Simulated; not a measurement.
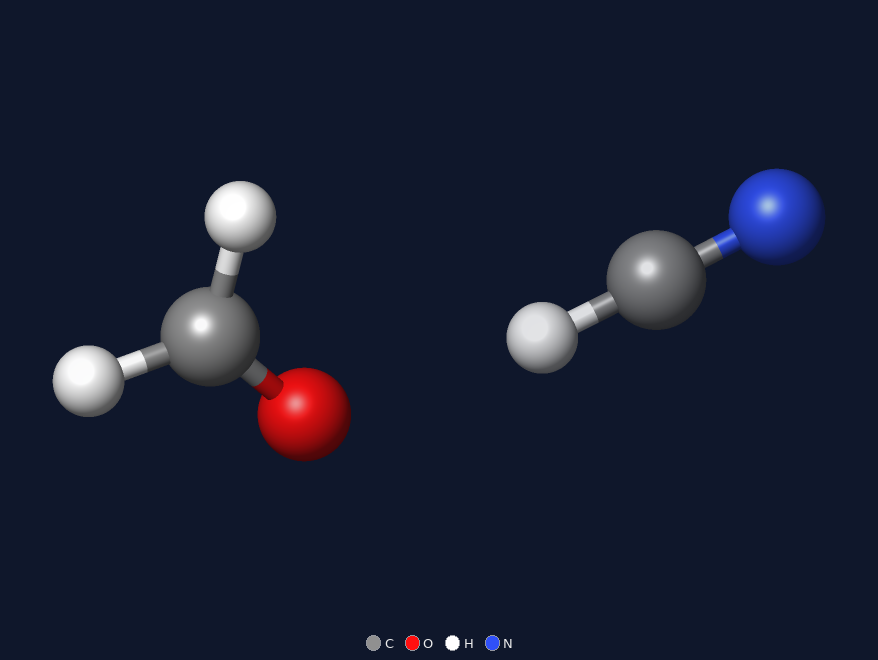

Source: calculation with the program.

Rendered structure (ball-and-stick style). Every bond is drawn as one stick, whatever its order.

Geometry: a pair of rigid molecules at a changed separation.

### What is the molecular formula?

C₂H₃NO, 7 atoms: 2 carbon, 3 hydrogen, 1 nitrogen and 1 oxygen. Judged by distances it falls into 2 fragments: CH2O, CHN.

### Give a SMILES string for it.

C#N.C=O

The PBE-D4/def2-TZVPPD run behind this (7 atoms in its input) took 1.6 s of wall time on 2 threads (processor not recorded). The program was a development build.
